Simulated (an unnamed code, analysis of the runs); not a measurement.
# Scatterers in a linear Na chain, part 6 of 6

Aim: how strongly do single defects scatter electrons in this chain?

unnamed code; DFT LDA, plane waves, PAW; relaxation of a chain's period (the session's first sound run).

So far, conductance of the junction (G₀): step 5 (transmission, 13 atoms, spin none) 0.999; step 8 (transmission, 14 atoms, spin none) 0.304; step 11 (the open system, 12 atoms, spin collinear) 0.929.

**12. Landauer integrals, 12 atoms**

This step: Landauer integrals over the computed T(E), interpolated linearly between its energies (analysis of the runs above).

This step gave:

| Property | Result |
| --- | --- |
| conductance at 300 K, interpolated from T(E) | 0.9290 G₀ |
| thermopower at 300 K | 0.06531 μV/K |
| Lorenz number over L0 | 0.9754 |
| spin polarisation of the transmission | -0.3288 % |

T(E) held rigid; rough near sharp steps of T(E). Conductance at 300 K against shift of the leads' level:

| shift of the leads' level (eV) | conductance at 300 K (G₀) |
| --- | --- |
| -1.00 | 0.00513 |
| -0.75 | 0.571 |
| -0.50 | 0.763 |
| -0.25 | 0.610 |
| 0.00 | 0.929 |
| 0.25 | 0.834 |
| 0.50 | 0.618 |
| 0.75 | 0.962 |
| 1.00 | 0.955 |
| 1.25 | 0.937 |
| 1.50 | 0.911 |

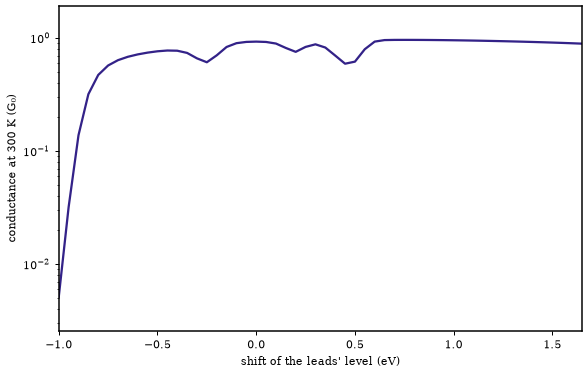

Conductance at 300 K, plotted against shift of the leads' level.

T(E) held rigid; rough near sharp steps of T(E). Thermopower at 300 K against shift of the leads' level:

| shift of the leads' level (eV) | thermopower at 300 K (μV/K) |
| --- | --- |
| -1.0 | -444 |
| -0.8 | -38.8 |
| -0.6 | -6.19 |
| -0.4 | 3.31 |
| -0.2 | -24.9 |
| 0.0 | 0.0653 |
| 0.2 | -1.65 |
| 0.4 | 24.7 |
| 0.6 | -11.6 |
| 0.8 | 0.0951 |
| 1.0 | 0.412 |
| 1.2 | 0.639 |
| 1.4 | 0.846 |
| 1.6 | 1.12 |

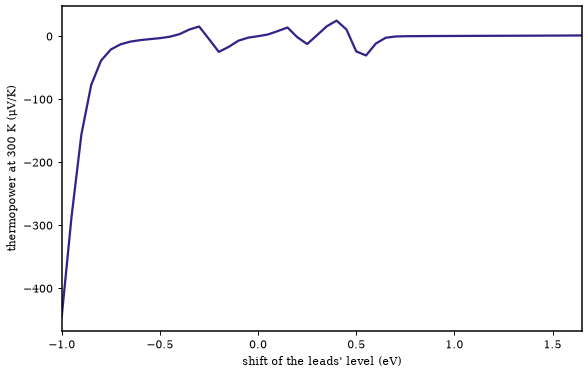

Thermopower at 300 K, plotted against shift of the leads' level.

The two levels move by half the bias each and T(E) is held rigid. Current from the zero-bias T(E) against bias:

| bias (V) | current from the zero-bias T(E) (μA) |
| --- | --- |
| 0.000 | 0 |
| 0.100 | 7.18 |
| 0.200 | 14.3 |
| 0.300 | 21.0 |
| 0.400 | 27.0 |
| 0.500 | 32.5 |
| 0.600 | 38.3 |
| 0.700 | 44.3 |
| 0.800 | 50.2 |
| 0.900 | 55.7 |
| 1.000 | 61.0 |
| 1.100 | 66.6 |
| 1.200 | 72.8 |
| 1.300 | 79.2 |
| 1.400 | 85.5 |
| 1.500 | 91.6 |
| 1.600 | 97.3 |
| 1.700 | 103 |
| 1.800 | 107 |
| 1.900 | 111 |
| 2.000 | 115 |

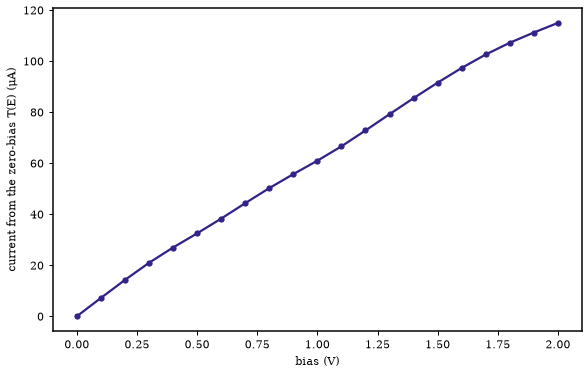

Current from the zero-bias T(E), plotted against bias.

The thermopower is 0.0653 μV/K. The Lorenz ratio is 0.98, where the Wiedemann-Franz law gives 1. Moving the level by up to 0.1 eV either way gives -7.1 to 8.1 μV/K.

**13. The same system on other settings: basis.ecutwfc = "40.4 Ry"**

This step: DFT LDA, plane waves, PAW; transmission of a junction in a chain; changed: basis.ecutwfc = "40.4 Ry" (unnamed code).

System of this step: linear Na chain, Li placed at the side, top site. The cell holds 13 atoms: 12 Na and 1 Li. Its edges and angles: a = 7.500 Å, b = 7.500 Å, c = 39.117 Å, α = 90.0°, β = 90.0°, γ = 90.0°. Regions: held atoms, 7 atoms (7 Na); free atoms, 6 atoms (5 Na and 1 Li). Vacuum lies along a. The structure's axis is c.

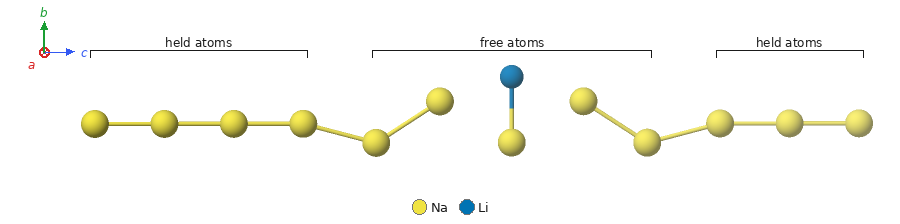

The cell of this step (sodium yellow, lithium blue).

The atoms of the transmission run (Li placed at the side, top site) are kept and the input is varied, to see whether the result depends on it. The ELF is not written this time.

Contents of input.yaml:

```yaml
crystal:
  lattice:
    - [7.5, 0.0, 0.0]
    - [0.0, 7.5, 0.0]
    - [0.0, 0.0, 39.1168365149]
  atoms:
    - { symbol: Na, position: [0.5, 0.5, 0.0] }
    - { symbol: Na, position: [0.5, 0.5, 0.083333333] }
    - { symbol: Na, position: [0.5, 0.5, 0.166666667] }
    - { symbol: Na, position: [0.5, 0.5, 0.25] }
    - { symbol: Na, position: [0.5, 0.3808042205, 0.3374176971] }
    - { symbol: Na, position: [0.5, 0.6386704689, 0.4138891934] }
    - { symbol: Na, position: [0.5, 0.3821894363, 0.5] }
    - { symbol: Na, position: [0.5, 0.6386704689, 0.5861108066] }
    - { symbol: Na, position: [0.5, 0.3808042205, 0.6625823029] }
    - { symbol: Na, position: [0.5, 0.5, 0.75] }
    - { symbol: Na, position: [0.5, 0.5, 0.833333333] }
    - { symbol: Na, position: [0.5, 0.5, 0.916666667] }
    - { symbol: Li, position: [0.5, 0.7918409549, 0.5] }
kpoints:
  mp_grid: { grid: [1, 1, 4] }
scf:
  occupations: { method: fermi_dirac, width: 0.05 }
hamiltonian:
  xc: lda
output:
  transmission:
    e_range: [-2, 2]
    de: 0.035
    kmesh: [1, 1]
    reduced_basis: true
    leads: [[11, 0]]
  dos: { projected: true, e_range: [-4, 3] }
  write_potential: true
  write_density: true
  volumetric_format: npy
basis:
  ecutwfc: "40.4 Ry"
```

Command:

```console
$ dft run input.yaml --threads 4 --pin off --max-ram 8192MiB --backend cpu --events-out ev --progress --plain --runs-dir out
```

Numbers of over 12 decimals in the logs are rounded to 6 here.

Log:

```text
[...]
Crystal: 13 atoms, lattice volume = 2200.322 Å³
Basis set: ecut = 549.670002 eV, 64493 PW (Γ)
Bands: 69, of which v1, the nominal top of the filled ones, is band 56 counted from 1 (55 counted from 0)
Symmetry: 4 space group operations
[...]
k-points: 3 of 4
[...]
SCF iter   1: F=—  HF=-17794.143758 eV  |F-HF|=—  |Δ(HF+E_count)|=         —  Δρ=3.09e-3  dr2=3.21e0  ethr=1.77e-3  ⟨swp⟩=19.7  Hψ=1302  notcnv=0  defer=3
[...]
SCF iter   8: F=-17793.903183 eV  HF=-17793.903183 eV  |F-HF|=3.97e-8  |Δ(HF+E_count)|=   1.04e-7  Δρ=1.12e-6  dr2=4.44e-8  ethr=9.01e-11  ⟨swp⟩=23.3  Hψ=1136  notcnv=0
SCF 1 converged in 8 iterations: F = -17793.903183 eV  dr2 = 4.44e-8
[...]
transmission: 56 of 336 steps passed
transmission: 112 of 336 steps passed
[...]
transmission: 336 of 336 steps passed
SCF converged after 8 iterations
Free energy (F): -17793.903183 eV
[...]
Internal energy: -17793.847824 eV  (E = F + TS)
E sigma→0 (E₀):  -17793.875504 eV
Entropy (-TS):   -0.055359 eV (-4.258 meV/atom)
Fermi energy:    -2.141562 eV
[...]
--- Band table (eV) ---
  k-point 0: bands = [... 52 lower, -2.7599, -2.7436, -2.2952, -2.2835, -1.6806, -1.5904, -1.2150, -0.8808, ... 9 higher]
  k-point 1: bands = [... 52 lower, -2.8348, -2.6551, -2.4238, -2.1433, -1.8194, -1.4446, -1.2159, -1.0267, ... 9 higher]
  k-point 2: bands = [... 52 lower, -2.8996, -2.5466, -2.5451, -1.9961, -1.9757, -1.2984, -1.2298, -1.1648, ... 9 higher]
--- Transmission ---
  basis      : 657 plane waves across, 56 finite elements along
  points     : 1, standing for a mesh of 1 x 1
[...]
filled         : 1.1 meV under the level at which it is neutral
    channels       : 1.000000e0 a spin
[...]
junction   : crystal 0 to crystal 0, 1.63 to 37.49 Å
    transmission   : 9.997270e-1 a spin
[...]
conductance    : 1.3764e14 S/m² at 300 K (1.3763e14 on every other energy)
[...]
resistance     : 5.8036e-6 Ω µm² beyond half of each lead's own
```

It took 32 s on 4 threads of Intel Xeon Platinum 8488C (Sapphire Rapids), shared host; peak memory 2.9 GiB; 1.9 min of CPU time.

This step gave:

```
energy at zero smearing                                      : -17793.8755 eV
transmission at the energy nearest the Fermi level, one spin : 0.9997
step of the lead's Hamiltonian                               : 14.5 meV
conductance of the junction                                  : 0.9992 G₀
```

Table of transmission, one spin by energy, zero at the Fermi level:

| energy (eV) | transmission, one spin |
| --- | --- |
| -2.0000 | 0 |
| -1.7550 | 0 |
| -1.5100 | 0 |
| -1.2650 | 0 |
| -0.9850 | 0 |
| -0.7400 | 0.981 |
| -0.4950 | 0.997 |
| -0.4250 | 1.000 |
| -0.2500 | 0.996 |
| -0.0050 | 1.000 |
| 0.2400 | 0.970 |
| 0.4850 | 0.871 |
| 0.7650 | 0.816 |
| 0.9050 | 0.903 |
| 1.0100 | 0.804 |
| 1.2550 | 0.996 |
| 1.5000 | 0.842 |
| 1.7450 | 0.750 |

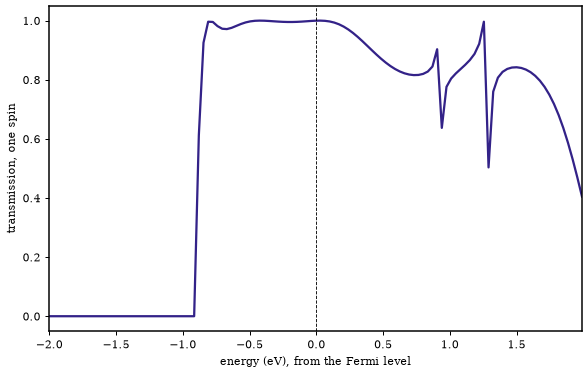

Transmission, one spin, plotted against energy.

Open channels of the lead, one spin against energy, zero at the Fermi level:

| energy (eV) | open channels of the lead, one spin |
| --- | --- |
| -0.9850 | 0 |
| -0.7400 | 1 |
| -0.4950 | 1 |
| -0.2500 | 1 |
| -0.0050 | 1 |
| 0.2400 | 1 |
| 0.4850 | 1 |
| 0.7650 | 1 |
| 1.0100 | 1 |
| 1.2550 | 1 |
| 1.5000 | 1 |
| 1.7450 | 1 |

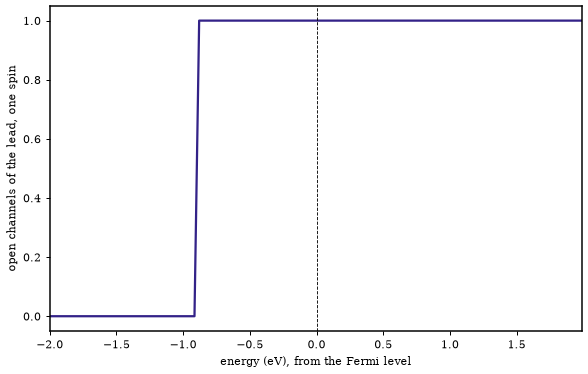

Open channels of the lead, one spin against energy.

It took 32 s against 20 s for the run it varies, and the conductance is 0.999 G₀ against 0.999 G₀.

The transmission at the energy nearest the Fermi level, one spin, channels at the energy nearest the Fermi level, one spin, step of the lead's Hamiltonian and conductance of the junction stay within 0.2 % plus 0.001 of the run it varies.

**14. Summary of results**

- conductance of the perfect wire: 1.000 G₀
- conductance, Li placed at the side, top site: 0.999 G₀
- thermopower, Li placed at the side, top site: -0.0133 μV/K
- conductance, HH set into the chain: 0.304 G₀
- thermopower, HH set into the chain: -0.733 μV/K
- conductance, one Na replaced by La: 0.929 G₀
- thermopower, one Na replaced by La: 0.0653 μV/K

In words: The lowest conductance comes with HH set into the chain (0.304 G₀) and the highest with Li placed at the side, top site (0.999 G₀). With Li placed at the side, top site, 100 % of the conductance of that run's own lead (1.000 G₀) is left, so it scatters little at the Fermi level. With HH set into the chain, 30 % of the conductance of that run's own lead (1.000 G₀) is left. With one Na replaced by La, 93 % of the conductance of that run's own lead (1.000 G₀) is left, so it scatters little at the Fermi level. Transport is coherent and elastic here: the atoms are frozen, so scattering by vibrations plays no part. With Li placed at the side, top site several atoms of the wire itself moved far in the relaxation, so the changed stretch between the held leads may scatter as well as the defect. Adsorbates are named by the site where they were placed; the distances after each relaxation show where they ended. Spin-orbit coupling is left out, which matters for the bands of heavy atoms. No search over magnetic orders was made; another may lie lower. The box is narrow for bonds this long, so the chain feels its sideways images. A cell with an odd number of electrons ran without spin; a level of the scatterer near the Fermi level could split if spin were allowed. The program marked the mesh across the current as unconverged (a run): one point across may be too few, as where atoms come near their images or a face has no vacuum. The lead's cell of one atom keeps the chain straight and evenly spaced; a zigzag or dimerised form may lie lower.

[Logs are printed without paths, hosts, clocks, repeated set-up lines and the standing remarks that a program may print on its own settings, such as how far it seeks lower states.]

[Hosts, paths, dates, database ids (printed as entryN), source tags and the programs' standing remarks are cut or masked in the printed files.]
